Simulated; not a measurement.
# The 1T-SiS2 bilayer (AA) between two gates, part 2 of 3

Aim: screening and gap of the neutral 1T-SiS2 bilayer (AA) between oppositely charged gates.

Plane-wave DFT, PBE-D3(BJ), built-in PAW.

So far. Step 2 (Relaxing the slab): The lattice constant a goes from 3.300 to 3.270 Å.

**3. Gated layer, displacement field 0**

The slab is cut off from its images along the normal. Two sheets of opposite charge stand for the gates, so the stack stays neutral in a displacement field; barriers ahead of the sheets keep electrons from leaking to them. The uncharged case sets the zero.

The cell differs from the one that the last finished run ended in (c 44.178 → 45.017 Å).

Input file input.yaml:

```yaml
crystal:
  lattice:
    - [3.2701054127, 0.0, 0.0]
    - [-1.6350527064, 2.8319943605, 0.0]
    - [0.0, 0.0, 45.0174330601]
  atoms:
    - { symbol: S, position: [0.6666666667, 0.3333333333, 0.4065091845] }
    - { symbol: Si, position: [0.0, 0.0, 0.4359510184] }
    - { symbol: S, position: [0.3333333333, 0.6666666667, 0.4653449365] }
    - { symbol: S, position: [0.6666666667, 0.3333333333, 0.5346550635] }
    - { symbol: Si, position: [0.0, 0.0, 0.5640489816] }
    - { symbol: S, position: [0.3333333333, 0.6666666667, 0.5934908155] }
  periodic: [true, true, false]
  symmetry: { detect: true }
kpoints:
  mp_grid: { grid: [24, 24, 1] }
  band_path:
    path: [[0, 0, 0], [0.5, 0, 0], [0.33333333, 0.33333333, 0], [0, 0, 0]]
    npoints: 16
hamiltonian:
  xc: pbe
  dispersion: d3bj
scf:
  occupations: { method: fermi_dirac, width: 0.05 }
  convergence: { dr2_threshold: 1.0e-10 }
output:
  forces: true
  eigenvalues: true
  dos: { projected: true, e_range: [-3, 3], de: 0.01 }
  write_potential: true
  write_density: true
  volumetric_format: npy
  elf: true
external_charges:
  - { charge: 0, barrier: 10, axis: 3, height: 31.217, sigma: 0.25 }
  - { charge: 0, barrier: 10, axis: 3, height: 13.8, sigma: 0.25 }
```

Started as:

```console
$ dft run input.yaml --threads 2 --pin off --max-ram 3072MiB --backend cpu --events-out ev --progress --plain --runs-dir out
```

Numbers of over 12 decimals in the logs are rounded to 6 here.

Output:

```text
[...]
Crystal: 6 atoms, lattice volume = 416.903 Å³
Basis set: ecut = 420 eV, 8323 PW (Γ), exchange–correlation on 48×48×640 points (8 copies of the dense FFT grid, shifted against one another)
Bands: 22, of which v1, the nominal top of the filled ones, is band 16 counted from 1 (15 counted from 0)
Symmetry: 6 space group operations
k-points: 61 of 576 (time reversal used)
[...]
SCF iter   1: F=—  HF=-4884.917862 eV  |F-HF|=—  |Δ(HF+E_count)|=         —  Δρ=1.15e-3  dr2=1.45e-2  ethr=1.77e-3  ⟨swp⟩=16.6  Hψ=15826  notcnv=0
[...]
SCF iter  11: F=-4884.917394 eV  HF=-4884.917394 eV  |F-HF|=8.82e-11  |Δ(HF+E_count)|=  6.82e-11  Δρ=3.81e-8  dr2=7.59e-12  ethr=1.00e-12  ⟨swp⟩=20.3  Hψ=15103  notcnv=0
SCF 1 converged in 11 iterations: F = -4884.917394 eV  dr2 = 7.59e-12
[...]
NSCF: frozen V_eff on 49 k-points
SCF converged after 11 iterations
Free energy (F): -4884.917394 eV
[...]
Internal energy: -4884.917394 eV  (E = F + TS)
E sigma→0 (E₀):  -4884.917394 eV
Entropy (-TS):   -0.000000 eV (-0.000 meV/atom)
Fermi energy:    -5.671983 eV
[...]
--- Forces (eV/Å), atoms and charges each counted from 1 ---
  atom   1  S      0.00000000    -0.00000000     0.00179068
  atom   2  Si    -0.00000000     0.00000000     0.00017284
  atom   3  S     -0.00000000     0.00000000    -0.00196022
  atom   4  S      0.00000000    -0.00000000     0.00195934
  atom   5  Si     0.00000000    -0.00000000    -0.00017150
  atom   6  S     -0.00000000     0.00000000    -0.00179164
  external charge   1     0.00000000     0.00000000     0.00019745
  external charge   2     0.00000000     0.00000000    -0.00019719
  max |Σ_I F_I| component, the external charges' with the atoms': 2.49e-7 eV/Å
--- Band table (eV; the first three rows and the last of 61) ---
  k-point 0: bands = [... 12 lower, -6.7638, -6.7638, -6.7545, -6.7545, -2.4357, -2.1473, -1.7756, -1.7467, ... 2 higher]
  k-point 1: bands = [... 12 lower, -6.7451, -6.7148, -6.5983, -6.5744, -2.3088, -2.0790, -1.6289, -1.6020, ... 2 higher]
  k-point 2: bands = [... 12 lower, -6.9949, -6.8912, -6.4697, -6.4359, -2.1353, -2.0863, -1.4015, -1.2924, ... 2 higher]
  k-point 60: bands = [... 12 lower, -7.7668, -7.7668, -7.3247, -7.3247, -3.5796, -3.0056, -0.2937, -0.2937, ... 2 higher]
```

It took 100 s on 2 threads of Arm Neoverse N1, shared host; peak memory 0.85 GiB.

The column dr2 measures how far the density is from self-consistency, as an energy; F and HF (Harris–Foulkes) agree once it is small.

Numbers from this step:

| Item | Value |
| --- | --- |
| gap along the path | 1.364 eV |
| smallest direct gap along the path | 1.975 eV |
| gap, the smaller of path and mesh | 1.364 eV |
| potential beyond the upper barrier and gate, less the barrier, from the Fermi level | 5.672 eV |

Running mean over a fixed 2.7 Å (it still follows the layers) of the planar mean; beyond a gate it holds the 10 eV model barrier. Table of electron's electrostatic potential energy less the Fermi level by z:

```
z (Å)  electron's electrostatic potential energy less the Fermi level (eV)
    4                                                                 15.7
    6                                                                 15.7
    8                                                                 15.7
   10                                                                 15.7
   12                                                                 15.7
   14                                                                 9.92
   16                                                                 5.38
   18                                                                -3.05
   20                                                                -8.63
   22                                                                0.182
   24                                                                -4.53
   26                                                                -8.24
   28                                                                 1.98
   30                                                                 6.30
   32                                                                 13.6
   34                                                                 15.7
   36                                                                 15.7
   38                                                                 15.7
   40                                                                 15.7
```

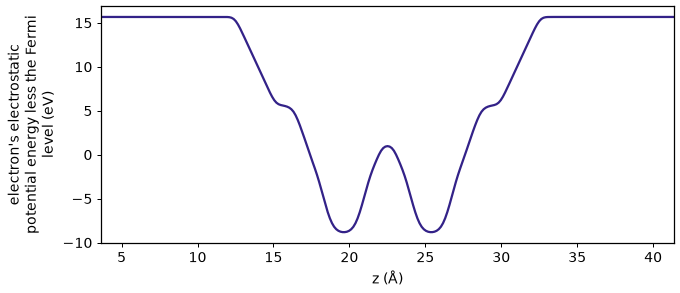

Electron's electrostatic potential energy less the Fermi level, plotted against z.

The density of states has structure finer than the step of the table below, so its rows give means over 0.25 eV, whole bins alone (the curve runs from -3 to 2.65 eV). Peaks (eV: height): -2.430: 4.67, -2.160: 6.99, -1.920: 12.1, -1.760: 6.13, -1.420: 13.2, -1.280: 12.8, -1.040: 10.4.

Table of density of states by energy, zero at the Fermi level of the run, which the smearing sets inside the gap; means over each step:

```
energy (eV)  density of states (states/eV a cell)
      -2.75                                  2.13
      -2.50                                  2.89
      -2.25                                  4.14
      -2.00                                  6.10
      -1.75                                  4.91
      -1.50                                  7.91
      -1.25                                  6.19
      -1.00                                  4.02
      -0.75                                  1.23
      -0.50                                     0
      -0.25                                     0
       0.00                                     0
       0.25                                     0
       0.50                                     0
       0.75                                 0.576
       1.00                                 0.869
       1.25                                 0.967
       1.50                                  1.05
       1.75                                  1.21
       2.00                                  1.55
       2.25                                  2.37
       2.50                                  2.01
```

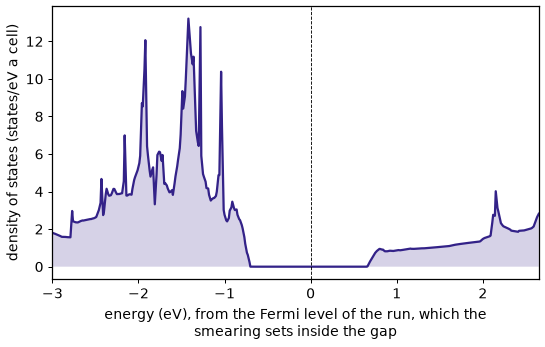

Density of states against energy.

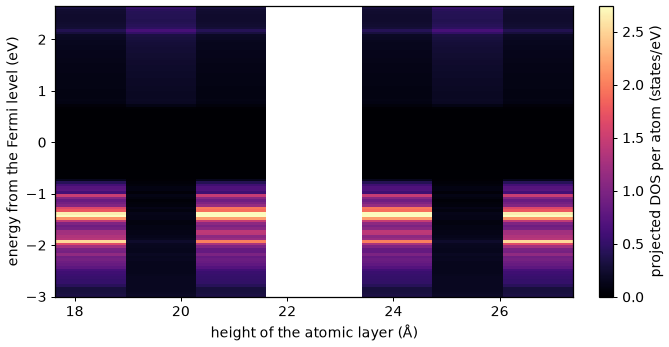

Projected DOS per atom over height of the atomic layer and energy from the Fermi level. Layers: S Si S S Si S from below.

The electronic bands at the labelled points (eV, zero at the Fermi level of the run, which the smearing sets inside the gap):

```
point  band 13  band 14  band 15  band 16  band 17  band 18  band 19  band 20
    Γ    -1.09    -1.09    -1.08    -1.08     3.24     3.52     3.90     3.93
    M    -1.95    -1.83    -1.42    -1.32     0.66     0.69     4.22     4.32
    K    -2.09    -2.09    -1.65    -1.65     2.09     2.67     5.38     5.38
    Γ    -1.09    -1.09    -1.08    -1.08     3.24     3.52     3.90     3.93
```

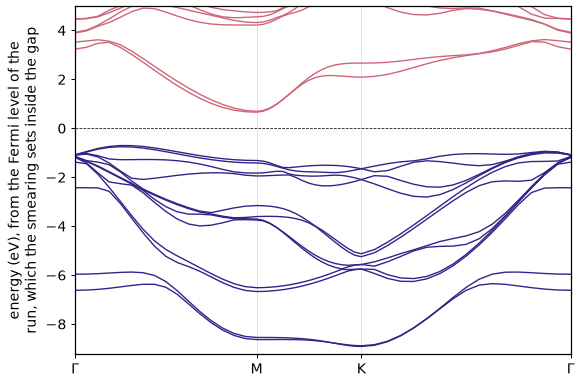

Electronic bands along the path; lines of filled and empty bands in two colours.

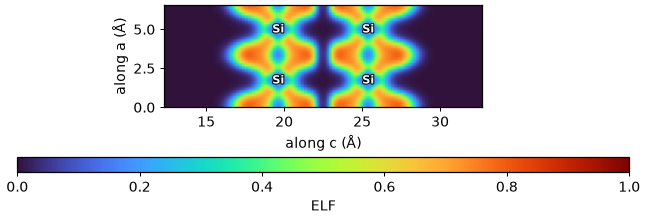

ELF in the ca plane at fractional y = 0.000, with atoms of Si within 0.2 Å of it. It is the smooth field of the valence electrons, not physical close to the nuclei. The map starts off the cell's origin, so that atoms lie inside it. The far vacuum is left out of the map.

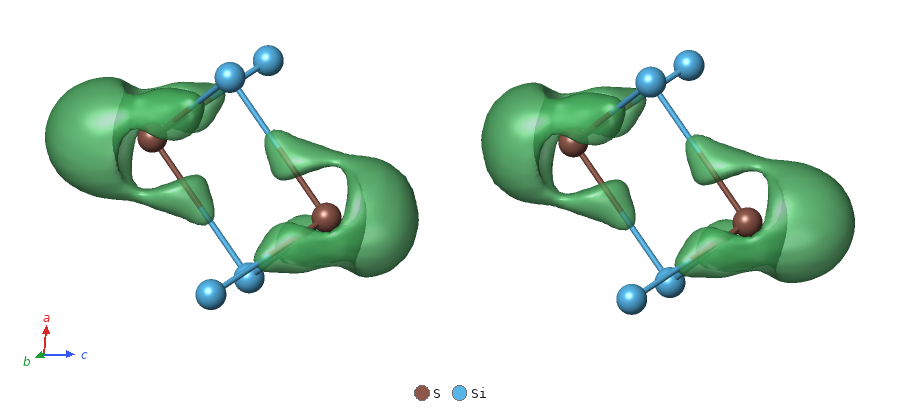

Surface of ELF = 0.85.

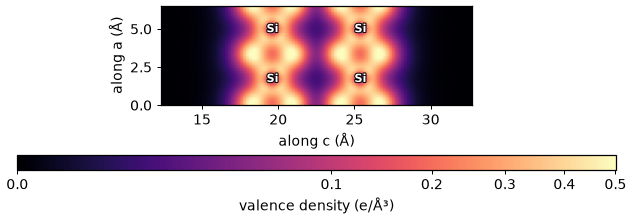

Valence density in the ca plane at fractional y = 0.000, with atoms of Si within 0.2 Å of it. It is the smooth field of the valence electrons, not physical close to the nuclei. The map starts off the cell's origin, so that atoms lie inside it. The colour scale is stretched toward low values. The far vacuum is left out of the map.

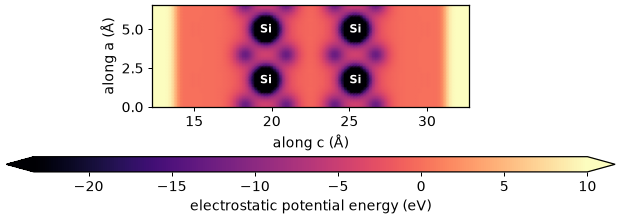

Electrostatic potential energy in the ca plane at fractional y = 0.000, with atoms of Si within 0.2 Å of it. With pseudopotentials it is smooth inside the atoms' cores, unlike the true potential. The map starts off the cell's origin, so that atoms lie inside it. The far vacuum is left out of the map.

The gap, the smaller of path and mesh, is 1.364 eV.

**4. Gated layer, displacement field 0.543 V/nm**

Changes to input.yaml since step 3:

```diff
@@ -28,3 +28,2 @@
   eigenvalues: true
-  dos: { projected: true, e_range: [-3, 3], de: 0.01 }
   write_potential: true
@@ -32,5 +31,6 @@
   volumetric_format: npy
-  elf: true
 external_charges:
   - { charge: 0, barrier: 10, axis: 3, height: 31.217, sigma: 0.25 }
+  - { charge: -0.002778, axis: 3, height: 32.717, sigma: 0.5 }
   - { charge: 0, barrier: 10, axis: 3, height: 13.8, sigma: 0.25 }
+  - { charge: 0.002778, axis: 3, height: 12.3, sigma: 0.5 }
```

Output:

```text
[...]
Crystal: 6 atoms, lattice volume = 416.903 Å³
Basis set: ecut = 420 eV, 8323 PW (Γ), exchange–correlation on 48×48×640 points (8 copies of the dense FFT grid, shifted against one another)
Bands: 22, of which v1, the nominal top of the filled ones, is band 16 counted from 1 (15 counted from 0)
Symmetry: 6 space group operations
k-points: 61 of 576 (time reversal used)
[...]
SCF iter   1: F=—  HF=-4885.450782 eV  |F-HF|=—  |Δ(HF+E_count)|=         —  Δρ=2.24e-2  dr2=2.00e0  ethr=3.10e-3  ⟨swp⟩=16.9  Hψ=15695  notcnv=0
[...]
SCF iter  13: F=-4884.916593 eV  HF=-4884.916593 eV  |F-HF|=1.27e-11  |Δ(HF+E_count)|=  4.73e-11  Δρ=6.01e-8  dr2=2.14e-11  ethr=1.00e-12  ⟨swp⟩=22.6  Hψ=16461  notcnv=0
SCF 1 converged in 13 iterations: F = -4884.916593 eV  dr2 = 2.14e-11
[...]
SCF converged after 13 iterations
Free energy (F): -4884.916593 eV
[...]
Internal energy: -4884.916593 eV  (E = F + TS)
E sigma→0 (E₀):  -4884.916593 eV
Entropy (-TS):   -0.000000 eV (-0.000 meV/atom)
Fermi energy:    -5.672006 eV
[...]
--- Forces (eV/Å), atoms and charges each counted from 1 ---
  atom   1  S      0.00000000    -0.00000000    -0.00618719
  atom   2  Si    -0.00000000     0.00000000     0.01569280
  atom   3  S     -0.00000000     0.00000000    -0.00949074
  atom   4  S      0.00000000    -0.00000000    -0.00573312
  atom   5  Si     0.00000000    -0.00000000     0.01536367
  atom   6  S     -0.00000000     0.00000000    -0.00962091
  external charge   1     0.00000000     0.00000000     0.00018536
  external charge   2     0.00000000     0.00000000    -0.00007540
  external charge   3     0.00000000     0.00000000    -0.00021016
  external charge   4     0.00000000     0.00000000     0.00007539
  max |Σ_I F_I| component, the external charges' with the atoms': 3.04e-7 eV/Å
--- Band table (eV; the first three rows and the last of 61) ---
  k-point 0: bands = [... 12 lower, -6.7877, -6.7877, -6.7271, -6.7271, -2.4397, -2.1438, -1.7954, -1.7271, ... 2 higher]
  k-point 1: bands = [... 12 lower, -6.7639, -6.6961, -6.6197, -6.5532, -2.3136, -2.0748, -1.6493, -1.5819, ... 2 higher]
  k-point 2: bands = [... 12 lower, -6.9953, -6.8863, -6.4882, -6.4177, -2.1505, -2.0715, -1.4106, -1.2840, ... 2 higher]
  k-point 60: bands = [... 12 lower, -7.7700, -7.7681, -7.3298, -7.3156, -3.5814, -3.0041, -0.3021, -0.2880, ... 2 higher]
```

It took 1.7 min on 2 threads; peak memory 0.84 GiB.

This step gave:

```
gap along the path                                                                  : 1.331 eV
smallest direct gap along the path                                                  : 1.949 eV
gap, the smaller of path and mesh                                                   : 1.331 eV
potential beyond the upper barrier and gate, less the barrier, from the Fermi level : 5.976 eV
```

The electronic bands at the labelled points (eV, zero at the Fermi level of the run, which the smearing sets inside the gap):

```
point  band 13  band 14  band 15  band 16  band 17  band 18  band 19  band 20
    Γ    -1.12    -1.12    -1.06    -1.06     3.23     3.53     3.88     3.94
    M    -1.95    -1.82    -1.42    -1.31     0.64     0.71     4.22     4.32
    K    -2.10    -2.10    -1.66    -1.64     2.09     2.67     5.37     5.38
    Γ    -1.12    -1.12    -1.06    -1.06     3.23     3.53     3.88     3.94
```

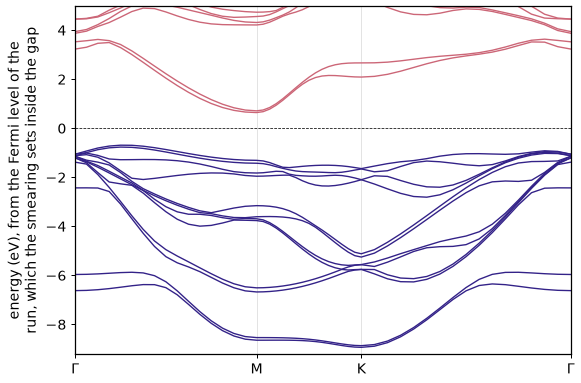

Electronic bands along the path; lines of filled and empty bands in two colours.

The gap, the smaller of path and mesh, is 1.331 eV.

**5. Gated layer, displacement field 1.09 V/nm**

Changes to input.yaml since step 4:

```diff
@@ -33,4 +33,4 @@
   - { charge: 0, barrier: 10, axis: 3, height: 31.217, sigma: 0.25 }
-  - { charge: -0.002778, axis: 3, height: 32.717, sigma: 0.5 }
+  - { charge: -0.005557, axis: 3, height: 32.717, sigma: 0.5 }
   - { charge: 0, barrier: 10, axis: 3, height: 13.8, sigma: 0.25 }
-  - { charge: 0.002778, axis: 3, height: 12.3, sigma: 0.5 }
+  - { charge: 0.005557, axis: 3, height: 12.3, sigma: 0.5 }
```

Output:

```text
[...]
Crystal: 6 atoms, lattice volume = 416.903 Å³
Basis set: ecut = 420 eV, 8323 PW (Γ), exchange–correlation on 48×48×640 points (8 copies of the dense FFT grid, shifted against one another)
Bands: 22, of which v1, the nominal top of the filled ones, is band 16 counted from 1 (15 counted from 0)
Symmetry: 6 space group operations
k-points: 61 of 576 (time reversal used)
[...]
--- Band table (eV; the first three rows and the last of 61) ---
  k-point 0: bands = [... 12 lower, -6.7797, -6.7797, -6.6951, -6.6951, -2.4512, -2.1340, -1.8251, -1.6981, ... 2 higher]
  k-point 1: bands = [... 12 lower, -6.7925, -6.6676, -6.6499, -6.5236, -2.3271, -2.0631, -1.6792, -1.5527, ... 2 higher]
  k-point 2: bands = [... 12 lower, -6.9956, -6.8730, -6.5174, -6.3892, -2.1784, -2.0452, -1.4325, -1.2644, ... 2 higher]
  k-point 60: bands = [... 12 lower, -7.7780, -7.7737, -7.3308, -7.3028, -3.5868, -2.9997, -0.3132, -0.2849, ... 2 higher]
[key lines of the parts left out:]
SCF converged after 14 iterations
Free energy (F): -4884.914189 eV
Fermi energy:    -5.672176 eV
```

The job ended after 1.7 min (2 threads; peak memory 0.84 GiB).

The gap, the smaller of path and mesh, is 1.275 eV.

**6. Gated layer, displacement field 2.17 V/nm**

Changes to input.yaml since step 5:

```diff
@@ -28,2 +28,3 @@
   eigenvalues: true
+  dos: { projected: true, e_range: [-3, 3], de: 0.01 }
   write_potential: true
@@ -31,6 +32,7 @@
   volumetric_format: npy
+  elf: true
 external_charges:
   - { charge: 0, barrier: 10, axis: 3, height: 31.217, sigma: 0.25 }
-  - { charge: -0.005557, axis: 3, height: 32.717, sigma: 0.5 }
+  - { charge: -0.011113, axis: 3, height: 32.717, sigma: 0.5 }
   - { charge: 0, barrier: 10, axis: 3, height: 13.8, sigma: 0.25 }
-  - { charge: 0.005557, axis: 3, height: 12.3, sigma: 0.5 }
+  - { charge: 0.011113, axis: 3, height: 12.3, sigma: 0.5 }
```

Output:

```text
[...]
Crystal: 6 atoms, lattice volume = 416.903 Å³
Basis set: ecut = 420 eV, 8323 PW (Γ), exchange–correlation on 48×48×640 points (8 copies of the dense FFT grid, shifted against one another)
Bands: 22, of which v1, the nominal top of the filled ones, is band 16 counted from 1 (15 counted from 0)
Symmetry: 6 space group operations
k-points: 61 of 576 (time reversal used)
[...]
--- Band table (eV; the first three rows and the last of 61) ---
  k-point 0: bands = [... 12 lower, -6.7284, -6.7284, -6.6307, -6.6307, -2.4916, -2.1007, -1.8874, -1.6388, ... 2 higher]
  k-point 1: bands = [... 12 lower, -6.8512, -6.7124, -6.6087, -6.4636, -2.3722, -2.0253, -1.7416, -1.4934, ... 2 higher]
  k-point 2: bands = [... 12 lower, -6.9909, -6.8320, -6.5796, -6.3302, -2.2410, -1.9891, -1.4918, -1.2165, ... 2 higher]
  k-point 60: bands = [... 12 lower, -7.8067, -7.7960, -7.3217, -7.2680, -3.6076, -2.9831, -0.3429, -0.2866, ... 2 higher]
[key lines of the parts left out:]
SCF converged after 14 iterations
Free energy (F): -4884.904575 eV
Fermi energy:    -5.673377 eV
```

Run time: 1.8 min. Hardware: 2 threads; peak memory 0.84 GiB.

The density of states has structure finer than the step of the table below, so its rows give means over 0.25 eV, whole bins alone (the curve runs from -3 to 2.55 eV). Peaks (eV: height): -1.960: 13.5, -1.870: 7.19, -1.450: 12.4, -1.260: 12.7, -1.020: 6.41, 2.110: 3.49.

The density of states by energy, zero at the Fermi level of the run, which the smearing sets inside the gap; means over each step:

```
energy (eV)  density of states (states/eV a cell)
      -2.75                                  2.28
      -2.50                                  2.97
      -2.25                                  3.80
      -2.00                                  6.60
      -1.75                                  4.39
      -1.50                                  7.84
      -1.25                                  6.14
      -1.00                                  4.02
      -0.75                                  1.30
      -0.50                                0.0368
      -0.25                                     0
       0.00                                     0
       0.25                                     0
       0.50                                0.0646
       0.75                                 0.505
       1.00                                 0.889
       1.25                                 0.966
       1.50                                  1.07
       1.75                                  1.21
       2.00                                  1.79
       2.25                                  2.14
```

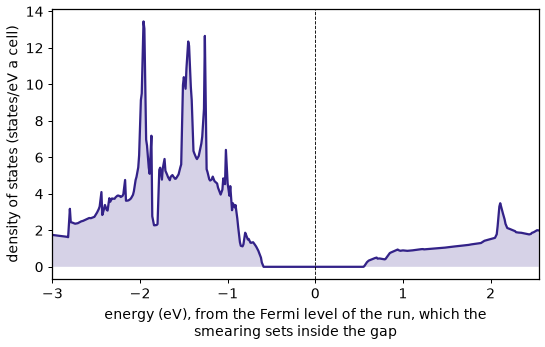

Density of states against energy.

The gap, the smaller of path and mesh, is 1.156 eV.

**7. Gated layer, displacement field 4.34 V/nm**

Changes to input.yaml since step 6:

```diff
@@ -35,4 +35,4 @@
   - { charge: 0, barrier: 10, axis: 3, height: 31.217, sigma: 0.25 }
-  - { charge: -0.011113, axis: 3, height: 32.717, sigma: 0.5 }
+  - { charge: -0.022226, axis: 3, height: 32.717, sigma: 0.5 }
   - { charge: 0, barrier: 10, axis: 3, height: 13.8, sigma: 0.25 }
-  - { charge: 0.011113, axis: 3, height: 12.3, sigma: 0.5 }
+  - { charge: 0.022226, axis: 3, height: 12.3, sigma: 0.5 }
```

Output:

```text
[...]
Crystal: 6 atoms, lattice volume = 416.903 Å³
Basis set: ecut = 420 eV, 8323 PW (Γ), exchange–correlation on 48×48×640 points (8 copies of the dense FFT grid, shifted against one another)
Bands: 22, of which v1, the nominal top of the filled ones, is band 16 counted from 1 (15 counted from 0)
Symmetry: 6 space group operations
k-points: 61 of 576 (time reversal used)
[...]
--- Band table (eV; the first three rows and the last of 61) ---
  k-point 0: bands = [... 12 lower, -6.6282, -6.6282, -6.5038, -6.5038, -2.6113, -2.0234, -2.0016, -1.5230, ... 2 higher]
  k-point 1: bands = [... 12 lower, -6.8576, -6.8283, -6.4929, -6.3468, -2.4979, -1.9329, -1.8674, -1.4343, ... 2 higher]
  k-point 2: bands = [... 12 lower, -6.9586, -6.7313, -6.7078, -6.2149, -2.3749, -1.8858, -1.6306, -1.2650, ... 2 higher]
  k-point 60: bands = [... 12 lower, -7.9021, -7.8708, -7.2728, -7.1756, -3.6811, -2.9264, -0.4289, -0.3186, ... 2 higher]
[key lines of the parts left out:]
SCF converged after 15 iterations
Free energy (F): -4884.866138 eV
Fermi energy:    -5.679434 eV
```

The job ended after 2 min (2 threads; peak memory 0.84 GiB; 3.9 min of CPU time).

The gap, the smaller of path and mesh, is 0.915 eV.

[end of part 2 of 3]

[Logs are printed without paths, hosts, clocks, repeated set-up lines and the standing remarks that a program may print on its own settings, such as how far it seeks lower states.]

[Hosts, paths, dates, database ids (printed as entryN), source tags and the programs' standing remarks are cut or masked in the printed files.]

[Maps of the electrostatic potential energy from the program leave out the sawtooth potential of an applied field or a dipole correction, so their vacuum need not be flat; planar profiles and work functions include it.]
